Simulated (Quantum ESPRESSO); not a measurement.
# Band extrema and thermoelectric coefficients of AlN (6H polytype, cell built by hand)

Wanted: the gap, valleys, effective masses and constant-relaxation-time transport of AlN (6H polytype, cell built by hand).

Calculated with Quantum ESPRESSO 7.5; DFT PBEsol, scalar-relativistic, plane waves, GBRV ultrasoft pseudopotentials.

**1. Starting point**

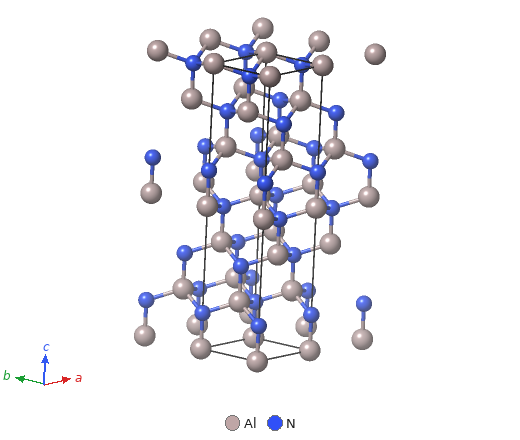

The cell as given, from a free direction (aluminium light grey, nitrogen blue). 2×2×1 cells are drawn. Bonds to atoms that aren't drawn are left out. Some periodic images of atoms are drawn too.

**2. A first look on a coarse mesh**

A coarse mesh with broad smearing shows cheaply whether there is a gap and how far the cell is from rest. The later settings follow from it.

File probe.in:

```
 &control
    calculation='scf',
    prefix='x',
    outdir='./tmp',
    pseudo_dir='./pseudo',
    tprnfor=.true.,
    tstress=.true.,
    verbosity='high',
 /
 &system
    ibrav=0,
    nat=12,
    ntyp=2,
    ecutwfc=45.0,
    ecutrho=270.0,
    occupations='smearing',
    smearing='gaussian',
    degauss=0.01,
 /
 &electrons
    conv_thr=1.0d-07,
    mixing_beta=0.7,
    electron_maxstep=100,
 /
ATOMIC_SPECIES
 Al     26.9815  Al.upf
 N      14.0070  N.upf
CELL_PARAMETERS angstrom
     3.112000000    0.000000000    0.000000000
    -1.556000000    2.695071000    0.000000000
     0.000000000    0.000000000   15.245624000
ATOMIC_POSITIONS crystal
 Al     0.000000000   0.000000000   0.000000000
 Al     0.333333000   0.666667000   0.166667000
 Al     0.666667000   0.333333000   0.333333000
 Al     0.000000000   0.000000000   0.500000000
 Al     0.666667000   0.333333000   0.666667000
 Al     0.333333000   0.666667000   0.833333000
 N      0.000000000   0.000000000   0.125000000
 N      0.333333000   0.666667000   0.291667000
 N      0.666667000   0.333333000   0.458333000
 N      0.000000000   0.000000000   0.625000000
 N      0.666667000   0.333333000   0.791667000
 N      0.333333000   0.666667000   0.958333000
K_POINTS automatic
 6 6 2 0 0 0
```

Started as:

```console
> OMP_NUM_THREADS=1 mpirun -n 4 pw.x -nk 4 -in probe.in > probe.out
```

What it wrote:

```text
Program PWSCF v.7.5

     This program is part of the open-source Quantum ESPRESSO suite
     for quantum simulation of materials; please cite
         "P. Giannozzi et al., J. Phys.:Condens. Matter 21 395502 (2009);
         "P. Giannozzi et al., J. Phys.:Condens. Matter 29 465901 (2017);
         "P. Giannozzi et al., J. Chem. Phys. 152 154105 (2020);
     in publications or presentations arising from this work. More details at

     Message from routine setup:
     using ibrav=0 with symmetry is DISCOURAGED, use correct ibrav instead

     G-vector sticks info
     --------------------
     sticks:   dense  smooth     PW     G-vecs:    dense   smooth      PW
     Sum         649     433    127                64843    35403    5895

     Using Slab Decomposition

     bravais-lattice index     =            0
     lattice parameter (alat)  =       5.8808  a.u.
     unit-cell volume          =     862.8824 (a.u.)^3
     number of atoms/cell      =           12
     number of atomic types    =            2
     number of electrons       =        48.00
     number of Kohn-Sham states=           29
     kinetic-energy cutoff     =      45.0000  Ry
     charge density cutoff     =     270.0000  Ry
     scf convergence threshold =      1.0E-07
     mixing beta               =       0.7000
     number of iterations used =            8  plain     mixing
     Exchange-correlation= SLA  PW   PSX  PSC
                           (   1   4  10   8   0   0   0)

     celldm(1)=   5.880828  celldm(2)=   0.000000  celldm(3)=   0.000000
     celldm(4)=   0.000000  celldm(5)=   0.000000  celldm(6)=   0.000000

     crystal axes: (cart. coord. in units of alat)
               a(1) = (   1.000000   0.000000   0.000000 )
               a(2) = (  -0.500000   0.866025   0.000000 )
               a(3) = (   0.000000   0.000000   4.898979 )

     reciprocal axes: (cart. coord. in units 2 pi/alat)
               b(1) = (  1.000000  0.577350 -0.000000 )
               b(2) = (  0.000000  1.154701  0.000000 )
               b(3) = (  0.000000 -0.000000  0.204124 )

     PseudoPot. # 1 for Al read from file:
     ./pseudo/Al.upf
     Pseudo is Ultrasoft + core correction, Zval =  3.0
     Using radial grid of  893 points,  3 beta functions with:
                l(1) =   0
                l(2) =   1
                l(3) =   2
     Q(r) pseudized with  8 coefficients,  rinner =    0.900   0.900   0.900
                                                       0.900   0.900

     PseudoPot. # 2 for N  read from file:
     ./pseudo/N.upf
     Pseudo is Ultrasoft + core correction, Zval =  5.0
     Using radial grid of  729 points,  4 beta functions with:
                l(1) =   0
                l(2) =   0
                l(3) =   1
                l(4) =   1
     Q(r) pseudized with  8 coefficients,  rinner =    0.900   0.900   0.900

     atomic species   valence    mass     pseudopotential
     Al                3.00    26.98150     Al( 1.00)
     N                 5.00    14.00700     N ( 1.00)

     12 Sym. Ops. (no inversion) found ( 6 have fractional translation)

                                    s                        frac. trans.

      isym =  1     identity

 cryst.   s( 1) = (     1          0          0      )
                  (     0          1          0      )
                  (     0          0          1      )

 cart.    s( 1) = (  1.0000000  0.0000000  0.0000000 )
                  (  0.0000000  1.0000000  0.0000000 )
                  (  0.0000000  0.0000000  1.0000000 )

      isym =  2     180 deg rotation - cart. axis [0,0,1]

 cryst.   s( 2) = (    -1          0          0      )    f =(  0.0000000 )
                  (     0         -1          0      )       (  0.0000000 )
                  (     0          0          1      )       (  0.5000000 )

 cart.    s( 2) = ( -1.0000000  0.0000000  0.0000000 )    f =(  0.0000000 )
                  (  0.0000000 -1.0000000  0.0000000 )       (  0.0000000 )
                  (  0.0000000  0.0000000  1.0000000 )       (  2.4494897 )

      isym =  3      60 deg rotation - cryst. axis [0,0,1]

 cryst.   s( 3) = (     1          1          0      )    f =(  0.0000000 )
                  (    -1          0          0      )       (  0.0000000 )
                  (     0          0          1      )       (  0.5000000 )

 cart.    s( 3) = (  0.5000000 -0.8660254  0.0000000 )    f =(  0.0000000 )
                  (  0.8660254  0.5000000  0.0000000 )       (  0.0000000 )
                  (  0.0000000  0.0000000  1.0000000 )       (  2.4494897 )

      isym =  4      60 deg rotation - cryst. axis [0,0,-1]

 cryst.   s( 4) = (     0         -1          0      )    f =(  0.0000000 )
                  (     1          1          0      )       (  0.0000000 )
                  (     0          0          1      )       (  0.5000000 )

 cart.    s( 4) = (  0.5000000  0.8660254  0.0000000 )    f =(  0.0000000 )
                  ( -0.8660254  0.5000000  0.0000000 )       (  0.0000000 )
                  (  0.0000000  0.0000000  1.0000000 )       (  2.4494897 )

      isym =  5     120 deg rotation - cryst. axis [0,0,1]

 cryst.   s( 5) = (     0          1          0      )
                  (    -1         -1          0      )
                  (     0          0          1      )

 cart.    s( 5) = ( -0.5000000 -0.8660254  0.0000000 )
                  (  0.8660254 -0.5000000  0.0000000 )
                  (  0.0000000  0.0000000  1.0000000 )

      isym =  6     120 deg rotation - cryst. axis [0,0,-1]

 cryst.   s( 6) = (    -1         -1          0      )
                  (     1          0          0      )
                  (     0          0          1      )

 cart.    s( 6) = ( -0.5000000  0.8660254  0.0000000 )
                  ( -0.8660254 -0.5000000  0.0000000 )
                  (  0.0000000  0.0000000  1.0000000 )

      isym =  7     inv. 180 deg rotation - cart. axis [0,1,0]

 cryst.   s( 7) = (     1          0          0      )    f =(  0.0000000 )
                  (    -1         -1          0      )       (  0.0000000 )
                  (     0          0          1      )       (  0.5000000 )

 cart.    s( 7) = (  1.0000000  0.0000000  0.0000000 )    f =(  0.0000000 )
                  (  0.0000000 -1.0000000  0.0000000 )       (  0.0000000 )
                  (  0.0000000  0.0000000  1.0000000 )       (  2.4494897 )

      isym =  8     inv. 180 deg rotation - cart. axis [1,0,0]

 cryst.   s( 8) = (    -1          0          0      )
                  (     1          1          0      )
                  (     0          0          1      )

[...]
occupation numbers
[...]
0.0000   0.0000   0.0000   0.0000   0.0000

          k = 0.0000-0.5774 0.0000 (  4432 PWs)   bands (ev):

[...]
10.3336  10.7873  12.0620  12.2568  13.8823

     occupation numbers
[...]
0.0000   0.0000   0.0000   0.0000   0.0000

          k = 0.0000-0.5774-0.1021 (  4412 PWs)   bands (ev):

[...]
10.5064  10.5064  12.2607  12.2607  13.7333

     occupation numbers
[...]
0.0000   0.0000   0.0000   0.0000   0.0000

          k = 0.1667 0.2887 0.0000 (  4380 PWs)   bands (ev):

[...]
occupation numbers
[...]
k = 0.1667 0.2887-0.1021 (  4412 PWs)   bands (ev):

[...]
occupation numbers
[...]
k = 0.1667 0.4811 0.0000 (  4397 PWs)   bands (ev):

[...]
11.4271  11.8746  12.6601  13.1430  13.7162

     occupation numbers
[...]
0.0000   0.0000   0.0000   0.0000   0.0000

          k = 0.1667 0.4811-0.1021 (  4404 PWs)   bands (ev):

[...]
11.6206  11.6206  12.8852  12.8852  14.0744

     occupation numbers
[...]
0.0000   0.0000   0.0000   0.0000   0.0000

          k = 0.3333 0.5774 0.0000 (  4380 PWs)   bands (ev):

[...]
12.2345  12.2345  12.4842  12.9310  14.0288

     occupation numbers
[...]
1.0000   1.0000   1.0000   1.0000   1.0000   1.0000   1.0000   1.0000
     1.0000   1.0000   1.0000   1.0000   1.0000   1.0000   1.0000   1.0000
     0.0000   0.0000   0.0000   0.0000   0.0000

          k = 0.3333 0.5774-0.1021 (  4368 PWs)   bands (ev):

    -5.7901  -5.7901  -5.7101  -5.7101  -5.6554  -5.6554   2.0453   2.0453
     2.0775   2.0775   2.2715   2.2715   2.9740   2.9740   3.2964   3.2964
     3.5921   3.5921   4.9529   4.9529   5.2892   5.2892   5.5276   5.5276
    12.2709  12.2709  12.7007  12.7007  13.9355

     occupation numbers
     1.0000   1.0000   1.0000   1.0000   1.0000   1.0000   1.0000   1.0000
     1.0000   1.0000   1.0000   1.0000   1.0000   1.0000   1.0000   1.0000
     1.0000   1.0000   1.0000   1.0000   1.0000   1.0000   1.0000   1.0000
     0.0000   0.0000   0.0000   0.0000   0.0000

     the Fermi energy is     9.3078 ev

!    total energy              =    -161.81347679 Ry
     estimated scf accuracy    <       0.00000002 Ry
     smearing contrib. (-TS)   =      -0.00000000 Ry
     internal energy E=F+TS    =    -161.81347679 Ry

     The total energy is F=E-TS. E is the sum of the following terms:
     one-electron contribution =      -7.30683756 Ry
     hartree contribution      =      33.83337960 Ry
     xc contribution           =     -58.57944695 Ry
     ewald contribution        =    -129.76057188 Ry

     convergence has been achieved in  12 iterations

     Forces acting on atoms (cartesian axes, Ry/au):

     atom    1 type  1   force =     0.00000000    0.00000000    0.00287494
     atom    2 type  1   force =     0.00000000    0.00000000   -0.00860036
     atom    3 type  1   force =     0.00000000    0.00000000   -0.00255991
     atom    4 type  1   force =    -0.00000000   -0.00000000    0.00287494
     atom    5 type  1   force =     0.00000000    0.00000000   -0.00860036
     atom    6 type  1   force =    -0.00000000    0.00000000   -0.00255991
     atom    7 type  2   force =     0.00000000    0.00000000    0.00280971
     atom    8 type  2   force =     0.00000000    0.00000000    0.00265774
     atom    9 type  2   force =     0.00000000    0.00000000    0.00281788
     atom   10 type  2   force =     0.00000000   -0.00000000    0.00280971
     atom   11 type  2   force =     0.00000000    0.00000000    0.00265774
     atom   12 type  2   force =     0.00000000    0.00000000    0.00281788
     The non-local contrib.  to forces
     atom    1 type  1   force =     0.00000000    0.00000000   -0.00218247
     atom    2 type  1   force =     0.00000000   -0.00000000   -0.00696062
     atom    3 type  1   force =     0.00000000    0.00000000    0.00234899
     atom    4 type  1   force =    -0.00000000   -0.00000000   -0.00218247
[...]
The ionic contribution  to forces
[...]
The local contribution  to forces
[...]
The core correction contribution to forces
[...]
The Hubbard contrib.    to forces
[...]
The SCF correction term to forces
[...]
atom    5 type  1   force =    -0.00000000    0.00000000    0.00001357
     atom    6 type  1   force =    -0.00000000    0.00000000   -0.00000238
     atom    7 type  2   force =     0.00000000   -0.00000000    0.00001567
     atom    8 type  2   force =    -0.00000000    0.00000000    0.00002197
     atom    9 type  2   force =     0.00000000   -0.00000000   -0.00004447
     atom   10 type  2   force =    -0.00000000    0.00000000    0.00001567
     atom   11 type  2   force =     0.00000000   -0.00000000    0.00002197
     atom   12 type  2   force =    -0.00000000    0.00000000   -0.00004447

     Total force =     0.014945     Total SCF correction =     0.000078

     Computing stress (Cartesian axis) and pressure

          total   stress  (Ry/bohr**3)                   (kbar)     P=      -28.94
  -0.00017259   0.00000000  -0.00000000          -25.39        0.00       -0.00
  -0.00000000  -0.00017259  -0.00000000           -0.00      -25.39       -0.00
  -0.00000000  -0.00000000  -0.00024506           -0.00       -0.00      -36.05

     kinetic stress (kbar)   8815.10     -0.00      0.00
                               -0.00   8815.10      0.00
                                0.00      0.00   8799.68

     local   stress (kbar)  -3594.05      0.00      0.00
                                0.00  -3594.05     -0.00
                                0.00     -0.00  -3722.62

     nonloc. stress (kbar)   2644.29      0.00      0.00
                                0.00   2644.29     -0.00
                                0.00     -0.00   2641.71

     hartree stress (kbar)   1912.39      0.00      0.00
                                0.00   1912.39     -0.00
                                0.00     -0.00   1943.18

     exc-cor stress (kbar)    605.56      0.00      0.00
                                0.00    605.56      0.00
                                0.00      0.00    605.72

     corecor stress (kbar)  -2999.95     -0.00     -0.00
                               -0.00  -2999.95     -0.00
                               -0.00     -0.00  -2999.45

     ewald   stress (kbar)  -7408.73     -0.00      0.00
                               -0.00  -7408.73     -0.00
                                0.00     -0.00  -7304.26

     hubbard stress (kbar)      0.00      0.00      0.00
                                0.00      0.00      0.00
                                0.00      0.00      0.00

     DFT-D   stress (kbar)      0.00      0.00      0.00
[...]
XDM     stress (kbar)      0.00      0.00      0.00
[...]
dft-nl  stress (kbar)      0.00      0.00      0.00
                                0.00      0.00      0.00
                                0.00      0.00      0.00

     TS-vdW  stress (kbar)      0.00      0.00      0.00
                                0.00      0.00      0.00
                                0.00      0.00      0.00

     MDB     stress (kbar)      0.00      0.00      0.00
                                0.00      0.00      0.00
                                0.00      0.00      0.00

     3D-RISM stress (kbar)      0.00      0.00      0.00
                                0.00      0.00      0.00
                                0.00      0.00      0.00

     Writing all to output data dir ./tmp/x.save/ :
     XML data file, charge density, pseudopotentials, collected wavefunctions

   JOB DONE.
```

Elapsed: 14 s, on 4 MPI ranks of Arm Neoverse V1, shared host; peak memory 0.11 GiB; 54 s of CPU time.

A gap read on the k-mesh alone can miss the band edges.

Numbers from this step:

```
free energy                  : -2201.5845 eV
energy per atom              : -183.4654 eV
volume per atom              : 10.66 Å³
pressure                     : -2.894 GPa
gap on the ground-state mesh : 3.674 eV
```

Force by atom:

```
atom  x (eV/Å)  y (eV/Å)  z (eV/Å)   size
 Al1     0.000     0.000     0.074  0.074
 Al2     0.000     0.000    -0.221  0.221
 Al3     0.000     0.000    -0.066  0.066
 Al4     0.000     0.000     0.074  0.074
 Al5     0.000     0.000    -0.221  0.221
 Al6     0.000     0.000    -0.066  0.066
  N7     0.000     0.000     0.072  0.072
  N8     0.000     0.000     0.068  0.068
  N9     0.000     0.000     0.072  0.072
 N10     0.000     0.000     0.072  0.072
 N11     0.000     0.000     0.068  0.068
 N12     0.000     0.000     0.072  0.072
```

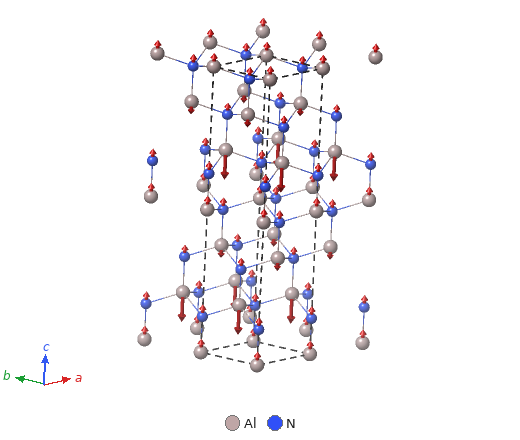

Force as arrows, the longest 0.221 eV/Å. Bonds to atoms that aren't drawn are left out. 2×2×1 cells are drawn. Some periodic images of atoms are drawn too.

The cell starts stretched (-2.9 GPa), and the mesh shows a gap of 3.67 eV.

(Part 1 of 7 ends here.)

[Launcher and loader lines and one remark on files are left out of these logs.]

[Logs are printed without paths, hosts, clocks, repeated set-up lines and the standing remarks that a program may print on its own settings, such as how far it seeks lower states.]

[Hosts, paths, dates, database ids (printed as entryN), source tags and the programs' standing remarks are cut or masked in the printed files.]
